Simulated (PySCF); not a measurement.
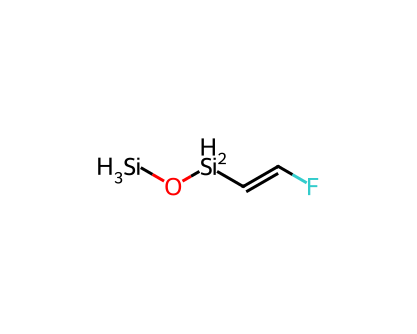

2D structure.

> Give its SMILES.

F/C=C/[SiH2]O[SiH3]

> What is the molecular formula?

C2H7FOSi2.

> An optimisation with PBE0-D3(BJ)/def2-SVP gave a structure of which point group?

C1. Other conformers may differ.

More results for the same structure follow; atom numbers are the same in all pictures, views and colours differ. Computed geometry: PBE0-D3(BJ)/def2-SVP optimisation. No frequency run is at hand to confirm it as a minimum.

**Geometry**

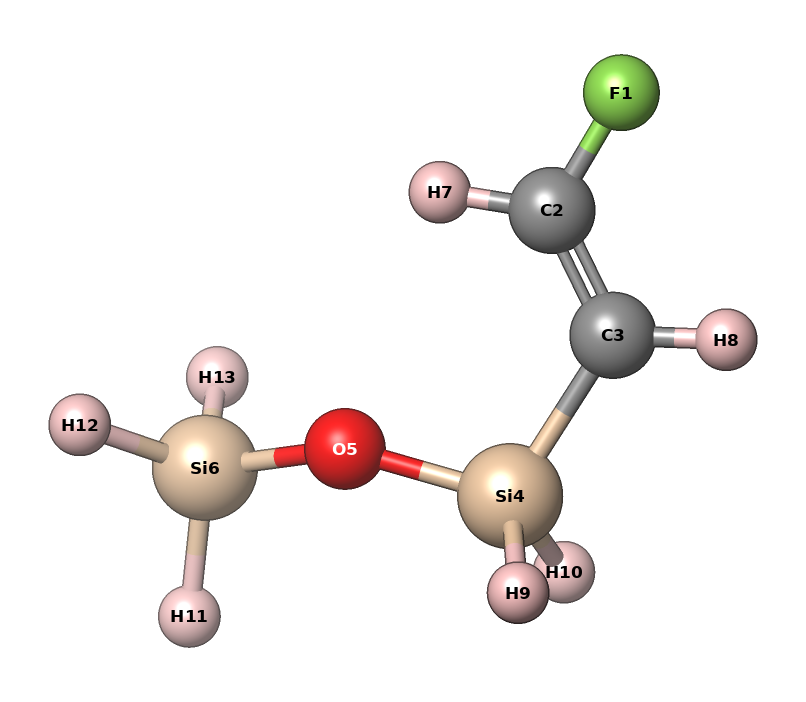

Distant atoms are faded towards the background colour. No frequency run is at hand to confirm it as a minimum.

> Which atoms or bonds are stereogenic?

Double bonds: C2=C3.

> Assign CIP descriptors.

C2=C3: E.

**Levels of theory compared**

No frequency run is at hand to confirm it as a minimum. Program: PySCF 2.14.0.

Compare HOMO energy (eV) at these levels: B3LYP/pcSseg-1; B97-D/pcSseg-1; BLYP/pcSseg-1; BP86/pcSseg-1; HF/pcSseg-1; KT2/pcSseg-1; KT3/pcSseg-1; LDA/pcSseg-1; OPBE/pcSseg-1; PBE/pcSseg-1.

```json
{"level": "B3LYP/pcSseg-1", "HOMO energy (eV)": "−7.52"}
{"level": "B97-D/pcSseg-1", "HOMO energy (eV)": "−6.50"}
{"level": "BLYP/pcSseg-1", "HOMO energy (eV)": "−6.37"}
{"level": "BP86/pcSseg-1", "HOMO energy (eV)": "−6.64"}
{"level": "HF/pcSseg-1", "HOMO energy (eV)": "−10.41"}
{"level": "KT2/pcSseg-1", "HOMO energy (eV)": "−6.56"}
{"level": "KT3/pcSseg-1", "HOMO energy (eV)": "−6.56"}
{"level": "LDA/pcSseg-1", "HOMO energy (eV)": "−6.70"}
{"level": "OPBE/pcSseg-1", "HOMO energy (eV)": "−6.51"}
{"level": "PBE/pcSseg-1", "HOMO energy (eV)": "−6.53"}
```

**Dipole moment**

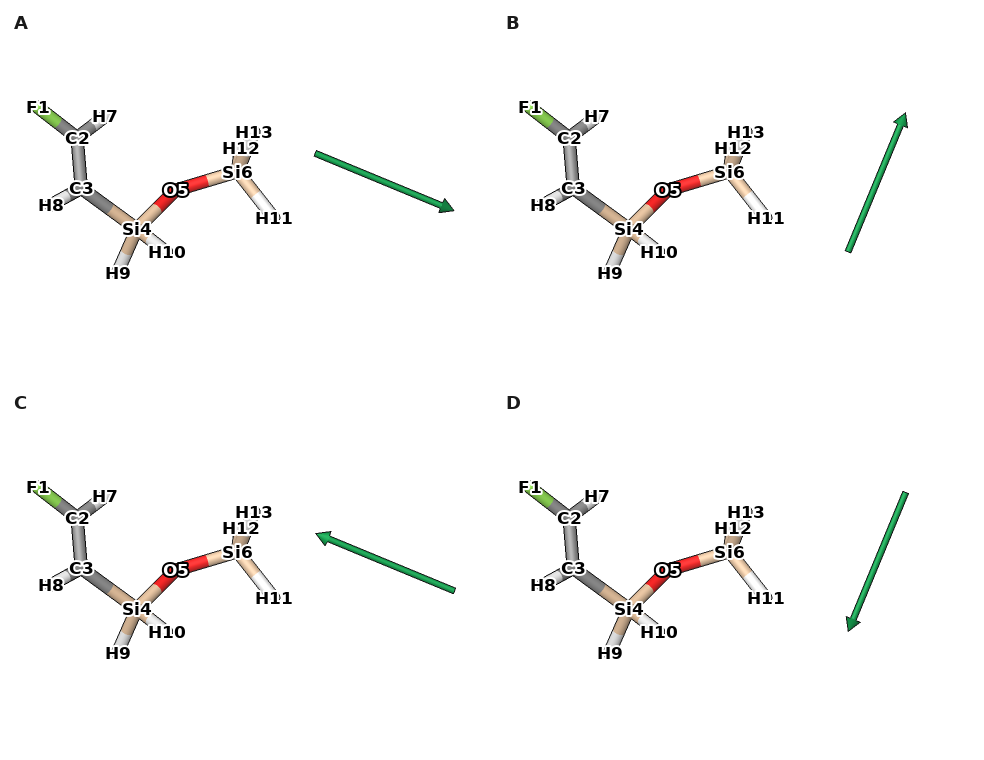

The same molecule four times, each with an arrow. No frequency run is at hand to confirm it as a minimum. Properties computed with KT3/pcSseg-1, gas phase (PySCF 2.14.0).

> Which arrow points along the dipole moment, from the negative to the positive end?

A. The dipole moment is 0.90 D; it points from the side of F1 to the side of H11 (the outermost atoms at the two ends).

**NMR shielding**

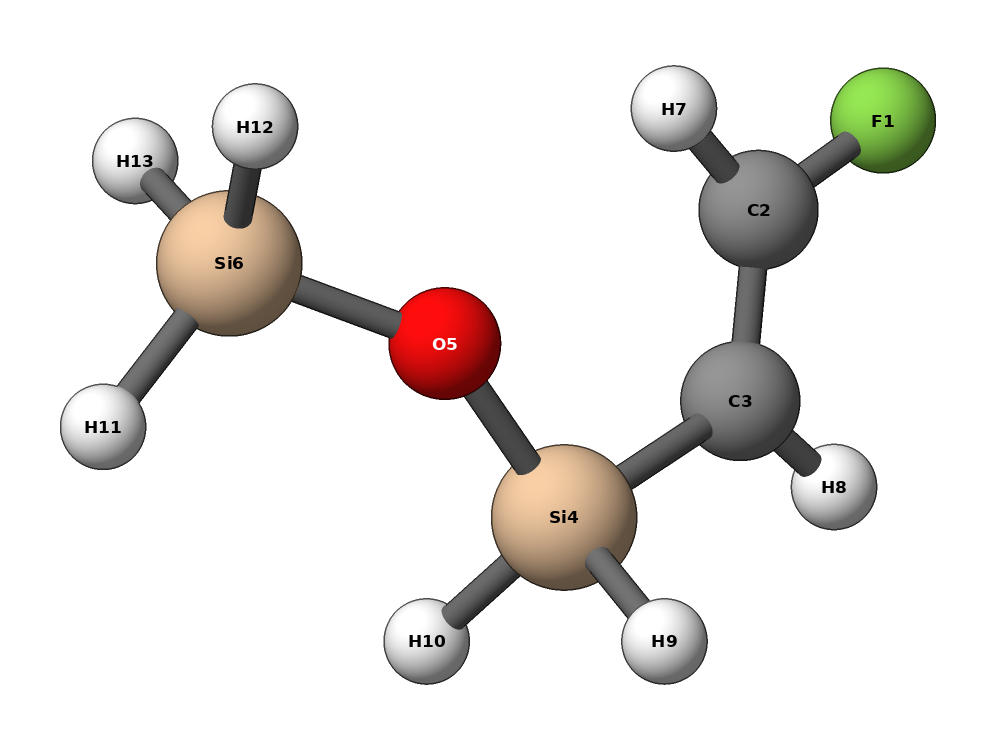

No frequency run is at hand to confirm it as a minimum. Level of theory: GIAO PBE/pcSseg-1 NMR shielding, non-relativistic, gas phase (PySCF 2.14.0). Principal shieldings σ11 ≤ σ22 ≤ σ33, span Ω = σ33 − σ11, skew κ = 3(σiso − σ22)/Ω.

Give the shielding tensors of the F atoms.

```csv
atom,σ11,σ22,σ33,σiso,Ω,κ
F1,75.8,196.3,377.6,216.6,301.8,0.20
```

Shieldings and span in ppm.

Run times: 11 timed runs behind this (inputs of 13 atoms) needed 6.9 s to 2 min of wall time each (median 20 s), on one thread of Arm Neoverse V1. Among them: HF/pcSseg-1 NMR shielding, 6.9 s; LDA/pcSseg-1 NMR shielding, 17 s; B97-D/pcSseg-1 NMR shielding, 19 s; OPBE/pcSseg-1 NMR shielding, 20 s; KT3/pcSseg-1 NMR shielding, 20 s; PBE0-D3(BJ)/def2-SVP geometry optimisation, 2 min. Each time covers all that its run computed. The hosts were shared with other jobs.
